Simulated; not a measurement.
**Run report: CH8NSi, molecular dynamics (part 1 of 4)**

CH8NSi, multiplicity 2, computed with UKS B3LYP/def2-mTZVP.

It belongs to a series of runs on one base structure; here: dynamics from the highest image of the converged band.

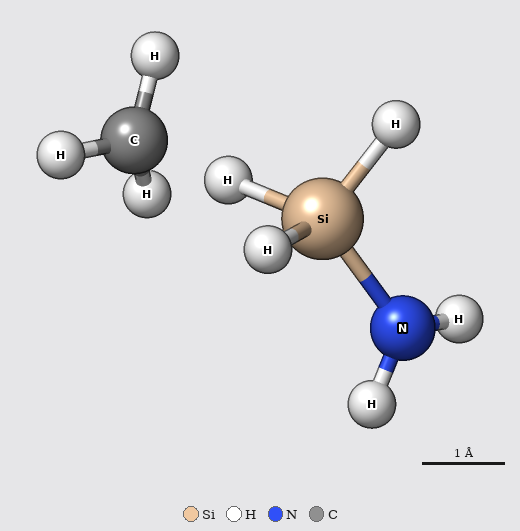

*The input geometry (ball-and-stick view, seen at a tilt).*

Bond lengths as drawn: C–H 1.08 Å, H–N 1.01 Å, H–Si 1.49 to 1.62 Å and N–Si 1.74 Å.

**The input**
```yaml
crystal:
  periodic: [false, false, false]
  atoms:
    - { symbol: Si, position_ang: [0.067099, 6.1e-05, 0.004245] }
    - { symbol: H, position_ang: [0.0364, -0.000168, 1.628274] }
    - { symbol: "N", position_ang: [1.629506, 0.000339, -0.75173] }
    - { symbol: H, position_ang: [2.205239, -0.830589, -0.73844] }
    - { symbol: H, position_ang: [2.205529, 0.831048, -0.737422] }
    - { symbol: H, position_ang: [-0.649971, 1.220459, -0.451925] }
    - { symbol: H, position_ang: [-0.649597, -1.220362, -0.452431] }
    - { symbol: C, position_ang: [-0.013631, -0.000218, 3.245045] }
    - { symbol: H, position_ang: [-0.593178, -0.890887, 3.456302] }
    - { symbol: H, position_ang: [1.038809, -0.052171, 3.497386] }
    - { symbol: H, position_ang: [-0.503207, 0.94239, 3.458598] }
magnetization:
  spin_polarized: true
  initial_magnetization: 1
basis:
  gaussian: { orbitals: def2-mTZVP }
hamiltonian:
  xc: b3lyp
md:
  timestep: 0.5
  n_steps: 200
  ensemble: nve
  temperature: 300.0
  initial_velocities: maxwell_boltzmann
  seed: 6505
```

Launch command:
```bash
dft run input.yaml --threads 2 --pin off --max-ram 3072MiB --backend cpu --events-out ev --progress --plain --runs-dir out
```

**Log**
```
Engine: dft, x86_64-unknown-linux-gnu
Functional definition: B3LYP
  parameter a0 = 0.2
  parameter ax = 0.72
  parameter ac = 0.81
  exchange = (1 - a0 - ax)*slater_x + ax*b88_x + a0*exact_x
  correlation = (1 - ac)*vwn_rpa_c + ac*lyp_c
858 factors; integrals over basis functions are off by at most 6.0e-4 eV
mean field evaluation 1: about -10522.9049 eV, gradient 5.4e1 eV
mean field evaluation 2: about -10506.2539 eV, gradient 7.5e1 eV
mean field evaluation 4: about -10534.6518 eV, gradient 6.2e0 eV
mean field evaluation 8: about -10534.8746 eV, gradient 9.4e-2 eV
mean field evaluation 16: about -10534.8747 eV, gradient 8.2e-5 eV
mean field -10534.87470722 eV, -387.1495046957 hartree, gradient 8.2e-5 eV, S^2 0.756620; 0 other end points of the search recorded, 0 dependent functions left out
the calculation of the forces begins
reference -10534.87499688 eV, -387.1495153405 hartree; 18, 17 occupied and 66, 67 virtual orbitals, 858 factors
md step     0: t =     0.00 fs  T =   300.0 K  F+E_penalty+E_count = -10534.87470722 eV  E_kin = 0.349002 eV  conserved = -10534.52570522 eV  (27 SCF iters)
these checks for a lower state are left out or cut short: starts, cluster_reference, orbital_swaps, neighbouring_geometries, increment
858 factors; integrals over basis functions are off by at most 5.9e-4 eV
mean field -10534.86142865 eV, -387.1490167172 hartree, gradient 2.2e-5 eV, S^2 0.756585; 0 other end points of the search recorded, 0 dependent functions left out
the calculation of the forces begins
reference -10534.86171779 eV, -387.1490273430 hartree; 18, 17 occupied and 66, 67 virtual orbitals, 858 factors
md step     1: t =     0.50 fs  T =   288.7 K  F+E_penalty+E_count = -10534.86142865 eV  E_kin = 0.335831 eV  conserved = -10534.52559794 eV  (31 SCF iters)
[... from here on the SCF iterations and repeated set-up lines of each step are left out, up to the last step ...]
md step     2: t =     1.00 fs  T =   257.8 K  F+E_penalty+E_count = -10534.82481423 eV  E_kin = 0.299931 eV  conserved = -10534.52488286 eV  (30 SCF iters)
md step     3: t =     1.50 fs  T =   217.4 K  F+E_penalty+E_count = -10534.77665906 eV  E_kin = 0.252907 eV  conserved = -10534.52375227 eV  (31 SCF iters)
md step     4: t =     2.00 fs  T =   182.3 K  F+E_penalty+E_count = -10534.73475112 eV  E_kin = 0.212034 eV  conserved = -10534.52271690 eV  (26 SCF iters)
md step     5: t =     2.50 fs  T =   165.6 K  F+E_penalty+E_count = -10534.71504558 eV  E_kin = 0.192704 eV  conserved = -10534.52234208 eV  (25 SCF iters)
md step     6: t =     3.00 fs  T =   172.3 K  F+E_penalty+E_count = -10534.72328694 eV  E_kin = 0.200456 eV  conserved = -10534.52283072 eV  (25 SCF iters)
md step     7: t =     3.50 fs  T =   196.1 K  F+E_penalty+E_count = -10534.75203367 eV  E_kin = 0.228173 eV  conserved = -10534.52386051 eV  (26 SCF iters)
md step     8: t =     4.00 fs  T =   223.9 K  F+E_penalty+E_count = -10534.78537086 eV  E_kin = 0.260516 eV  conserved = -10534.52485443 eV  (30 SCF iters)
md step     9: t =     4.50 fs  T =   242.5 K  F+E_penalty+E_count = -10534.80751296 eV  E_kin = 0.282128 eV  conserved = -10534.52538483 eV  (31 SCF iters)
md step    10: t =     5.00 fs  T =   244.2 K  F+E_penalty+E_count = -10534.80945775 eV  E_kin = 0.284106 eV  conserved = -10534.52535130 eV  (31 SCF iters)
md step    11: t =     5.50 fs  T =   228.6 K  F+E_penalty+E_count = -10534.79086912 eV  E_kin = 0.265969 eV  conserved = -10534.52490033 eV  (31 SCF iters)
md step    12: t =     6.00 fs  T =   201.0 K  F+E_penalty+E_count = -10534.75811719 eV  E_kin = 0.233854 eV  conserved = -10534.52426291 eV  (32 SCF iters)
md step    13: t =     6.50 fs  T =   169.5 K  F+E_penalty+E_count = -10534.72081170 eV  E_kin = 0.197170 eV  conserved = -10534.52364142 eV  (32 SCF iters)
md step    14: t =     7.00 fs  T =   142.2 K  F+E_penalty+E_count = -10534.68859905 eV  E_kin = 0.165430 eV  conserved = -10534.52316910 eV  (27 SCF iters)
md step    15: t =     7.50 fs  T =   125.5 K  F+E_penalty+E_count = -10534.66894987 eV  E_kin = 0.146036 eV  conserved = -10534.52291364 eV  (27 SCF iters)
md step    16: t =     8.00 fs  T =   123.0 K  F+E_penalty+E_count = -10534.66596320 eV  E_kin = 0.143066 eV  conserved = -10534.52289700 eV  (27 SCF iters)
md step    17: t =     8.50 fs  T =   134.8 K  F+E_penalty+E_count = -10534.67993703 eV  E_kin = 0.156825 eV  conserved = -10534.52311229 eV  (26 SCF iters)
md step    18: t =     9.00 fs  T =   158.1 K  F+E_penalty+E_count = -10534.70745947 eV  E_kin = 0.183928 eV  conserved = -10534.52353126 eV  (28 SCF iters)
md step    19: t =     9.50 fs  T =   187.2 K  F+E_penalty+E_count = -10534.74191111 eV  E_kin = 0.217813 eV  conserved = -10534.52409761 eV  (32 SCF iters)
md step    20: t =    10.00 fs  T =   214.7 K  F+E_penalty+E_count = -10534.77446649 eV  E_kin = 0.249758 eV  conserved = -10534.52470872 eV  (31 SCF iters)
md step    21: t =    10.50 fs  T =   232.6 K  F+E_penalty+E_count = -10534.79583658 eV  E_kin = 0.270638 eV  conserved = -10534.52519904 eV  (31 SCF iters)
md step    22: t =    11.00 fs  T =   235.2 K  F+E_penalty+E_count = -10534.79893043 eV  E_kin = 0.273575 eV  conserved = -10534.52535566 eV  (31 SCF iters)
md step    23: t =    11.50 fs  T =   221.0 K  F+E_penalty+E_count = -10534.78208933 eV  E_kin = 0.257085 eV  conserved = -10534.52500476 eV  (32 SCF iters)
md step    24: t =    12.00 fs  T =   195.4 K  F+E_penalty+E_count = -10534.75151127 eV  E_kin = 0.227344 eV  conserved = -10534.52416679 eV  (31 SCF iters)
md step    25: t =    12.50 fs  T =   169.7 K  F+E_penalty+E_count = -10534.72059903 eV  E_kin = 0.197426 eV  conserved = -10534.52317336 eV  (31 SCF iters)
md step    26: t =    13.00 fs  T =   156.6 K  F+E_penalty+E_count = -10534.70473809 eV  E_kin = 0.182178 eV  conserved = -10534.52255999 eV  (26 SCF iters)
md step    27: t =    13.50 fs  T =   163.8 K  F+E_penalty+E_count = -10534.71329944 eV  E_kin = 0.190592 eV  conserved = -10534.52270717 eV  (26 SCF iters)
md step    28: t =    14.00 fs  T =   189.6 K  F+E_penalty+E_count = -10534.74407687 eV  E_kin = 0.220545 eV  conserved = -10534.52353194 eV  (26 SCF iters)
md step    29: t =    14.50 fs  T =   223.4 K  F+E_penalty+E_count = -10534.78449246 eV  E_kin = 0.259930 eV  conserved = -10534.52456265 eV  (30 SCF iters)
md step    30: t =    15.00 fs  T =   252.1 K  F+E_penalty+E_count = -10534.81853346 eV  E_kin = 0.293227 eV  conserved = -10534.52530606 eV  (31 SCF iters)
md step    31: t =    15.50 fs  T =   265.3 K  F+E_penalty+E_count = -10534.83422032 eV  E_kin = 0.308690 eV  conserved = -10534.52553011 eV  (31 SCF iters)
md step    32: t =    16.00 fs  T =   259.7 K  F+E_penalty+E_count = -10534.82739624 eV  E_kin = 0.302116 eV  conserved = -10534.52528024 eV  (30 SCF iters)
md step    33: t =    16.50 fs  T =   237.8 K  F+E_penalty+E_count = -10534.80134410 eV  E_kin = 0.276603 eV  conserved = -10534.52474102 eV  (30 SCF iters)
md step    34: t =    17.00 fs  T =   206.3 K  F+E_penalty+E_count = -10534.76411755 eV  E_kin = 0.240011 eV  conserved = -10534.52410667 eV  (30 SCF iters)
md step    35: t =    17.50 fs  T =   173.6 K  F+E_penalty+E_count = -10534.72553589 eV  E_kin = 0.202014 eV  conserved = -10534.52352232 eV  (31 SCF iters)
md step    36: t =    18.00 fs  T =   147.6 K  F+E_penalty+E_count = -10534.69481607 eV  E_kin = 0.171734 eV  conserved = -10534.52308180 eV  (26 SCF iters)
md step    37: t =    18.50 fs  T =   134.2 K  F+E_penalty+E_count = -10534.67897215 eV  E_kin = 0.156127 eV  conserved = -10534.52284558 eV  (29 SCF iters)
md step    38: t =    19.00 fs  T =   136.6 K  F+E_penalty+E_count = -10534.68176808 eV  E_kin = 0.158914 eV  conserved = -10534.52285432 eV  (26 SCF iters)
md step    39: t =    19.50 fs  T =   154.7 K  F+E_penalty+E_count = -10534.70304210 eV  E_kin = 0.179914 eV  conserved = -10534.52312860 eV  (25 SCF iters)
md step    40: t =    20.00 fs  T =   184.6 K  F+E_penalty+E_count = -10534.73842292 eV  E_kin = 0.214771 eV  conserved = -10534.52365236 eV  (27 SCF iters)
md step    41: t =    20.50 fs  T =   219.5 K  F+E_penalty+E_count = -10534.77968555 eV  E_kin = 0.255339 eV  conserved = -10534.52434633 eV  (31 SCF iters)
md step    42: t =    21.00 fs  T =   250.2 K  F+E_penalty+E_count = -10534.81612688 eV  E_kin = 0.291081 eV  conserved = -10534.52504581 eV  (31 SCF iters)
md step    43: t =    21.50 fs  T =   268.0 K  F+E_penalty+E_count = -10534.83724167 eV  E_kin = 0.311732 eV  conserved = -10534.52550920 eV  (31 SCF iters)
md step    44: t =    22.00 fs  T =   267.3 K  F+E_penalty+E_count = -10534.83647098 eV  E_kin = 0.310979 eV  conserved = -10534.52549179 eV  (31 SCF iters)
md step    45: t =    22.50 fs  T =   249.2 K  F+E_penalty+E_count = -10534.81480065 eV  E_kin = 0.289904 eV  conserved = -10534.52489670 eV  (30 SCF iters)
md step    46: t =    23.00 fs  T =   221.8 K  F+E_penalty+E_count = -10534.78194487 eV  E_kin = 0.258019 eV  conserved = -10534.52392605 eV  (31 SCF iters)
md step    47: t =    23.50 fs  T =   197.7 K  F+E_penalty+E_count = -10534.75303414 eV  E_kin = 0.229973 eV  conserved = -10534.52306150 eV  (31 SCF iters)
md step    48: t =    24.00 fs  T =   187.9 K  F+E_penalty+E_count = -10534.74132883 eV  E_kin = 0.218552 eV  conserved = -10534.52277730 eV  (25 SCF iters)
md step    49: t =    24.50 fs  T =   196.0 K  F+E_penalty+E_count = -10534.75120921 eV  E_kin = 0.228021 eV  conserved = -10534.52318785 eV  (25 SCF iters)
md step    50: t =    25.00 fs  T =   217.0 K  F+E_penalty+E_count = -10534.77645036 eV  E_kin = 0.252466 eV  conserved = -10534.52398440 eV  (31 SCF iters)
md step    51: t =    25.50 fs  T =   240.7 K  F+E_penalty+E_count = -10534.80470203 eV  E_kin = 0.279990 eV  conserved = -10534.52471240 eV  (31 SCF iters)
md step    52: t =    26.00 fs  T =   257.2 K  F+E_penalty+E_count = -10534.82429559 eV  E_kin = 0.299219 eV  conserved = -10534.52507690 eV  (31 SCF iters)
md step    53: t =    26.50 fs  T =   261.2 K  F+E_penalty+E_count = -10534.82891194 eV  E_kin = 0.303881 eV  conserved = -10534.52503097 eV  (31 SCF iters)
md step    54: t =    27.00 fs  T =   252.6 K  F+E_penalty+E_count = -10534.81859703 eV  E_kin = 0.293911 eV  conserved = -10534.52468609 eV  (31 SCF iters)
md step    55: t =    27.50 fs  T =   235.6 K  F+E_penalty+E_count = -10534.79825536 eV  E_kin = 0.274059 eV  conserved = -10534.52419642 eV  (32 SCF iters)
md step    56: t =    28.00 fs  T =   216.3 K  F+E_penalty+E_count = -10534.77530746 eV  E_kin = 0.251610 eV  conserved = -10534.52369769 eV  (31 SCF iters)
md step    57: t =    28.50 fs  T =   201.3 K  F+E_penalty+E_count = -10534.75750463 eV  E_kin = 0.234210 eV  conserved = -10534.52329481 eV  (29 SCF iters)
md step    58: t =    29.00 fs  T =   196.1 K  F+E_penalty+E_count = -10534.75118284 eV  E_kin = 0.228117 eV  conserved = -10534.52306563 eV  (27 SCF iters)
md step    59: t =    29.50 fs  T =   203.6 K  F+E_penalty+E_count = -10534.75995464 eV  E_kin = 0.236892 eV  conserved = -10534.52306271 eV  (27 SCF iters)
md step    60: t =    30.00 fs  T =   224.0 K  F+E_penalty+E_count = -10534.78384484 eV  E_kin = 0.260537 eV  conserved = -10534.52330765 eV  (26 SCF iters)
md step    61: t =    30.50 fs  T =   253.7 K  F+E_penalty+E_count = -10534.81896966 eV  E_kin = 0.295190 eV  conserved = -10534.52378011 eV  (26 SCF iters)
md step    62: t =    31.00 fs  T =   286.7 K  F+E_penalty+E_count = -10534.85793155 eV  E_kin = 0.333529 eV  conserved = -10534.52440267 eV  (30 SCF iters)
md step    63: t =    31.50 fs  T =   314.7 K  F+E_penalty+E_count = -10534.89113840 eV  E_kin = 0.366109 eV  conserved = -10534.52502963 eV  (30 SCF iters)
md step    64: t =    32.00 fs  T =   329.8 K  F+E_penalty+E_count = -10534.90917871 eV  E_kin = 0.383725 eV  conserved = -10534.52545411 eV  (31 SCF iters)
md step    65: t =    32.50 fs  T =   327.2 K  F+E_penalty+E_count = -10534.90605141 eV  E_kin = 0.380587 eV  conserved = -10534.52546395 eV  (31 SCF iters)
md step    66: t =    33.00 fs  T =   307.2 K  F+E_penalty+E_count = -10534.88231311 eV  E_kin = 0.357353 eV  conserved = -10534.52496005 eV  (30 SCF iters)
md step    67: t =    33.50 fs  T =   277.0 K  F+E_penalty+E_count = -10534.84634867 eV  E_kin = 0.322263 eV  conserved = -10534.52408528 eV  (30 SCF iters)
md step    68: t =    34.00 fs  T =   248.2 K  F+E_penalty+E_count = -10534.81197469 eV  E_kin = 0.288747 eV  conserved = -10534.52322811 eV  (30 SCF iters)
md step    69: t =    34.50 fs  T =   231.8 K  F+E_penalty+E_count = -10534.79251293 eV  E_kin = 0.269703 eV  conserved = -10534.52281017 eV  (25 SCF iters)
md step    70: t =    35.00 fs  T =   233.4 K  F+E_penalty+E_count = -10534.79451575 eV  E_kin = 0.271522 eV  conserved = -10534.52299342 eV  (25 SCF iters)
md step    71: t =    35.50 fs  T =   250.8 K  F+E_penalty+E_count = -10534.81532157 eV  E_kin = 0.291730 eV  conserved = -10534.52359199 eV  (25 SCF iters)
md step    72: t =    36.00 fs  T =   276.3 K  F+E_penalty+E_count = -10534.84571109 eV  E_kin = 0.321448 eV  conserved = -10534.52426338 eV  (30 SCF iters)
md step    73: t =    36.50 fs  T =   301.1 K  F+E_penalty+E_count = -10534.87501347 eV  E_kin = 0.350264 eV  conserved = -10534.52474925 eV  (30 SCF iters)
md step    74: t =    37.00 fs  T =   318.2 K  F+E_penalty+E_count = -10534.89516804 eV  E_kin = 0.370210 eV  conserved = -10534.52495850 eV  (30 SCF iters)
md step    75: t =    37.50 fs  T =   324.5 K  F+E_penalty+E_count = -10534.90235934 eV  E_kin = 0.377447 eV  conserved = -10534.52491240 eV  (30 SCF iters)
md step    76: t =    38.00 fs  T =   319.9 K  F+E_penalty+E_count = -10534.89686228 eV  E_kin = 0.372188 eV  conserved = -10534.52467408 eV  (30 SCF iters)
md step    77: t =    38.50 fs  T =   307.6 K  F+E_penalty+E_count = -10534.88210971 eV  E_kin = 0.357791 eV  conserved = -10534.52431901 eV  (31 SCF iters)
md step    78: t =    39.00 fs  T =   291.9 K  F+E_penalty+E_count = -10534.86348418 eV  E_kin = 0.339554 eV  conserved = -10534.52393019 eV  (29 SCF iters)
md step    79: t =    39.50 fs  T =   278.0 K  F+E_penalty+E_count = -10534.84697032 eV  E_kin = 0.323378 eV  conserved = -10534.52359257 eV  (25 SCF iters)
md step    80: t =    40.00 fs  T =   270.3 K  F+E_penalty+E_count = -10534.83778236 eV  E_kin = 0.314401 eV  conserved = -10534.52338185 eV  (25 SCF iters)
md step    81: t =    40.50 fs  T =   271.5 K  F+E_penalty+E_count = -10534.83915055 eV  E_kin = 0.315798 eV  conserved = -10534.52335272 eV  (25 SCF iters)
md step    82: t =    41.00 fs  T =   281.9 K  F+E_penalty+E_count = -10534.85146563 eV  E_kin = 0.327939 eV  conserved = -10534.52352676 eV  (25 SCF iters)
md step    83: t =    41.50 fs  T =   299.2 K  F+E_penalty+E_count = -10534.87198030 eV  E_kin = 0.348102 eV  conserved = -10534.52387804 eV  (25 SCF iters)
md step    84: t =    42.00 fs  T =   318.9 K  F+E_penalty+E_count = -10534.89528511 eV  E_kin = 0.370966 eV  conserved = -10534.52431940 eV  (31 SCF iters)
md step    85: t =    42.50 fs  T =   335.3 K  F+E_penalty+E_count = -10534.91473935 eV  E_kin = 0.390036 eV  conserved = -10534.52470324 eV  (31 SCF iters)
md step    86: t =    43.00 fs  T =   343.8 K  F+E_penalty+E_count = -10534.92478425 eV  E_kin = 0.399925 eV  conserved = -10534.52485947 eV  (30 SCF iters)
md step    87: t =    43.50 fs  T =   342.8 K  F+E_penalty+E_count = -10534.92349295 eV  E_kin = 0.398811 eV  conserved = -10534.52468233 eV  (30 SCF iters)
md step    88: t =    44.00 fs  T =   335.1 K  F+E_penalty+E_count = -10534.91403898 eV  E_kin = 0.389813 eV  conserved = -10534.52422633 eV  (30 SCF iters)
md step    89: t =    44.50 fs  T =   326.7 K  F+E_penalty+E_count = -10534.90373182 eV  E_kin = 0.380014 eV  conserved = -10534.52371746 eV  (30 SCF iters)
md step    90: t =    45.00 fs  T =   324.2 K  F+E_penalty+E_count = -10534.90056433 eV  E_kin = 0.377142 eV  conserved = -10534.52342198 eV  (25 SCF iters)
md step    91: t =    45.50 fs  T =   331.6 K  F+E_penalty+E_count = -10534.90922496 eV  E_kin = 0.385760 eV  conserved = -10534.52346488 eV  (25 SCF iters)
md step    92: t =    46.00 fs  T =   348.5 K  F+E_penalty+E_count = -10534.92916794 eV  E_kin = 0.405392 eV  conserved = -10534.52377643 eV  (30 SCF iters)
md step    93: t =    46.50 fs  T =   370.8 K  F+E_penalty+E_count = -10534.95554756 eV  E_kin = 0.431349 eV  conserved = -10534.52419807 eV  (30 SCF iters)
md step    94: t =    47.00 fs  T =   392.8 K  F+E_penalty+E_count = -10534.98158183 eV  E_kin = 0.456983 eV  conserved = -10534.52459932 eV  (30 SCF iters)
md step    95: t =    47.50 fs  T =   409.0 K  F+E_penalty+E_count = -10535.00066546 eV  E_kin = 0.475771 eV  conserved = -10534.52489410 eV  (31 SCF iters)
md step    96: t =    48.00 fs  T =   415.1 K  F+E_penalty+E_count = -10535.00786180 eV  E_kin = 0.482853 eV  conserved = -10534.52500904 eV  (30 SCF iters)
md step    97: t =    48.50 fs  T =   409.4 K  F+E_penalty+E_count = -10535.00111467 eV  E_kin = 0.476225 eV  conserved = -10534.52488994 eV  (30 SCF iters)
md step    98: t =    49.00 fs  T =   393.3 K  F+E_penalty+E_count = -10534.98207504 eV  E_kin = 0.457533 eV  conserved = -10534.52454209 eV  (30 SCF iters)
md step    99: t =    49.50 fs  T =   371.3 K  F+E_penalty+E_count = -10534.95599338 eV  E_kin = 0.431944 eV  conserved = -10534.52404889 eV  (28 SCF iters)
md step   100: t =    50.00 fs  T =   349.7 K  F+E_penalty+E_count = -10534.93042435 eV  E_kin = 0.406878 eV  conserved = -10534.52354677 eV  (30 SCF iters)
md step   101: t =    50.50 fs  T =   335.2 K  F+E_penalty+E_count = -10534.91311223 eV  E_kin = 0.389935 eV  conserved = -10534.52317750 eV  (24 SCF iters)
md step   102: t =    51.00 fs  T =   332.4 K  F+E_penalty+E_count = -10534.90976761 eV  E_kin = 0.386720 eV  conserved = -10534.52304763 eV  (24 SCF iters)
md step   103: t =    51.50 fs  T =   343.1 K  F+E_penalty+E_count = -10534.92238765 eV  E_kin = 0.399185 eV  conserved = -10534.52320218 eV  (24 SCF iters)
md step   104: t =    52.00 fs  T =   365.3 K  F+E_penalty+E_count = -10534.94854894 eV  E_kin = 0.424936 eV  conserved = -10534.52361289 eV  (25 SCF iters)
md step   105: t =    52.50 fs  T =   393.4 K  F+E_penalty+E_count = -10534.98187093 eV  E_kin = 0.457693 eV  conserved = -10534.52417825 eV  (30 SCF iters)
md step   106: t =    53.00 fs  T =   420.3 K  F+E_penalty+E_count = -10535.01363742 eV  E_kin = 0.488898 eV  conserved = -10534.52473939 eV  (31 SCF iters)
```

Time and hardware: the B3LYP/def2-mTZVP dynamics run behind this (11 atoms in its input) needed 6.9 min of wall time on 2 threads of AMD EPYC 7R43 (Zen 3), with a peak memory of 0.21 GiB. The host was shared, so the time is rough. The program was a development build.
